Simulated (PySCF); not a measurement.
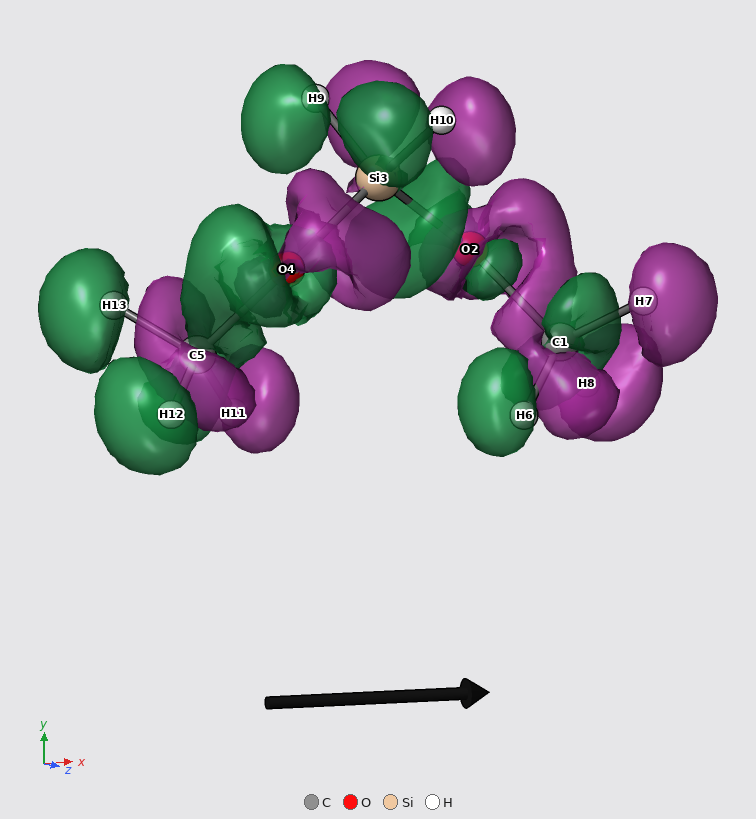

Figure 1: C2H8O2Si, SMILES `CO[SiH2]OC`. Change of the electron density in a uniform field of 0.21 V/Å along +x (arrow), surfaces at ±0.002 e/Å³ (green: gain, purple: loss).

Level of theory: PBE/def2-TZVP (PySCF), at a geometry from GFN2-xTB. No frequency check shows the geometry to be a minimum. A basis without diffuse functions makes polarisabilities too small.

> How large is the response?

The induced dipole is 0.64 D (along the field); α along this axis, from the fields in both directions, is 63 bohr³ (9.3 Å³).

> Which atoms gain and lose the most charge?

Electrons gather most on H13 (Hirshfeld charge changes by −0.007 e) and leave H7 most (+0.006 e); 0.063 electrons are displaced in all.

The PySCF run behind this (13 atoms in its input) needed 84 s on one thread of Intel Xeon Platinum 8259CL (Skylake/Cascade Lake). The host was shared with other jobs.
